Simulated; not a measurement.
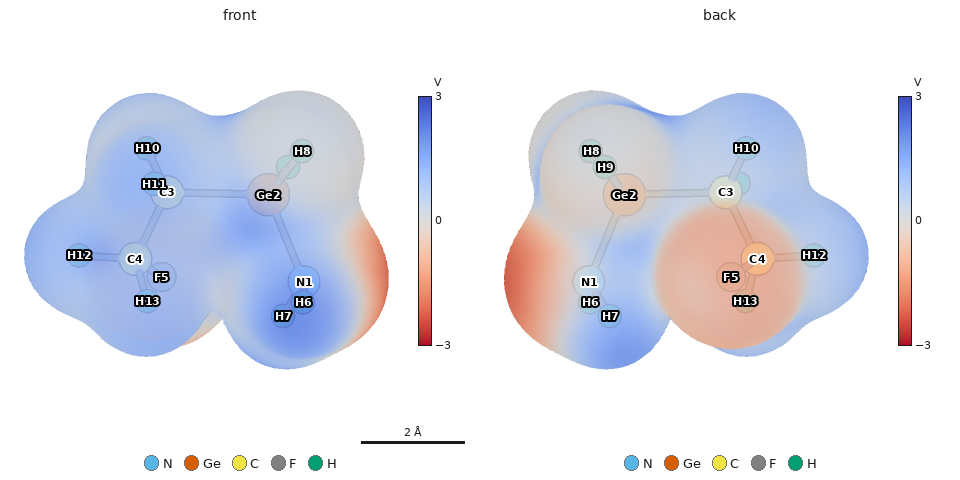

C2H8FGeN (SMILES [NH2][GeH2][CH2]CF). The electrostatic potential painted on the density surface at 0.004 e/bohr³, seen from the front and from behind; red is negative and blue positive.

The calculation used RKS PBE0-D4/def2-SVP.

Input file:

```
crystal:
  periodic: [false, false, false]
  atoms:
    - { symbol: "N", position_ang: [-2.0713, 0.0298, -0.5269] }
    - { symbol: Ge, position_ang: [-0.6287, -1.0421, -0.577] }
    - { symbol: C, position_ang: [0.6891, -0.3855, 0.6633] }
    - { symbol: C, position_ang: [1.2831, 1.0129, 0.2814] }
    - { symbol: F, position_ang: [1.8274, 0.9555, -0.9706] }
    - { symbol: H, position_ang: [-2.3681, 0.2274, 0.4652] }
    - { symbol: H, position_ang: [-1.7874, 1.0063, -0.9001] }
    - { symbol: H, position_ang: [-1.0072, -2.4559, -0.1718] }
    - { symbol: H, position_ang: [-0.0308, -1.0507, -1.9668] }
    - { symbol: H, position_ang: [1.58, -1.093, 0.712] }
    - { symbol: H, position_ang: [0.2653, -0.3505, 1.7142] }
    - { symbol: H, position_ang: [1.9602, 1.3702, 1.055] }
    - { symbol: H, position_ang: [0.3088, 1.7408, 0.2367] }
basis:
  gaussian: { orbitals: def2-SVP }
hamiltonian:
  xc: pbe0
  dispersion: d4
relax:
  f_tol: 0.015
  max_steps: 40
output:
  orbitals: {}
```

Launched as:

```sh
dft run input.yaml --threads 2 --pin off --max-ram 3072MiB --backend cpu --events-out ev --progress --plain --runs-dir out
```

The fields are those of the relaxed geometry.

Question: Describe the electrostatic potential map.

Answer: The most negative region (about −2.1 V) lies over N1, the most positive (about +2.0 V) over H6. N1 is a likely acceptor of a hydrogen bond.

Time and hardware: the PBE0-D4/def2-SVP relaxation behind this (13 atoms in its input) needed 54 s on 2 threads of Intel Xeon 6975P-C (Granite Rapids), with a peak memory of 0.36 GiB. The host was shared, so the time is rough. The program was a development build.
